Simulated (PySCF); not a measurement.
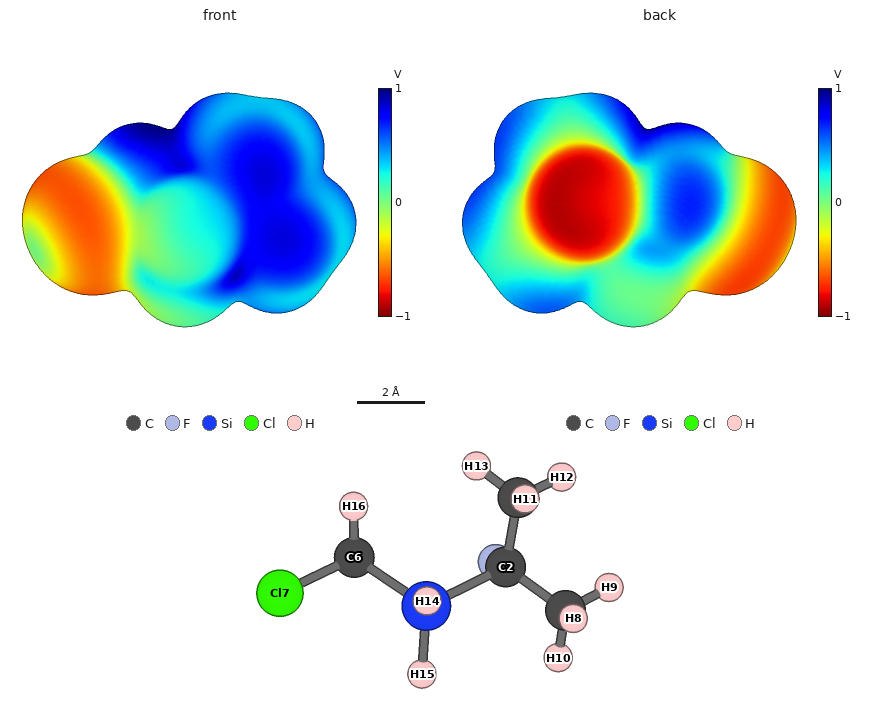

*C₄H₁₀ClFSi (SMILES CC(C)(F)[SiH2]CCl). The molecular electrostatic potential painted on the density surface at 0.001 e/bohr³, seen from the front and from behind; the colour scale runs from red (negative) to blue (positive). The bare structure is drawn below in the same view.*

Geometry: GFN2-xTB.

Method: PySCF, wB97X-D/def2-SVPD, SCF density, gas phase.

```xyz
17

C    -1.6295    0.6852   -1.1772
C    -0.6089   -0.1639   -0.4357
C    -1.2608   -0.9437    0.6975
F    -0.1182   -1.1131   -1.3566
Si    0.9316    0.8574    0.1244
C     2.2836   -0.3921    0.6232
Cl    3.7341    0.5202    1.1209
H    -1.9890    1.4766   -0.5261
H    -2.4735    0.0762   -1.4977
H    -1.1749    1.1330   -2.0572
H    -1.6415   -0.2537    1.4447
H    -2.0859   -1.5438    0.3167
H    -0.5411   -1.6114    1.1651
H     0.5610    1.6829    1.2761
H     1.4123    1.6578   -1.0002
H     2.0079   -1.0167    1.4700
H     2.5858   -1.0388   -0.1977
```

Which sites attract a positive test charge, and which a negative one?

A positive charge is drawn to the negative regions and a negative charge to the positive ones. The most negative region (about −0.9 V, or −21 kcal/mol for a unit charge) lies over F4, the most positive (about +1.0 V, or +23 kcal/mol for a unit charge) over H13 and H16.

How polar is the molecule by this calculation?

Its dipole moment is 2.54 D.

Time and hardware: the TDDFT wB97X-D/def2-SVPD run behind this (17 atoms in its input) took 2 min (wall time) on one thread of Arm Neoverse N1, with a peak memory of 1 GiB. The host was shared, so the time is rough.
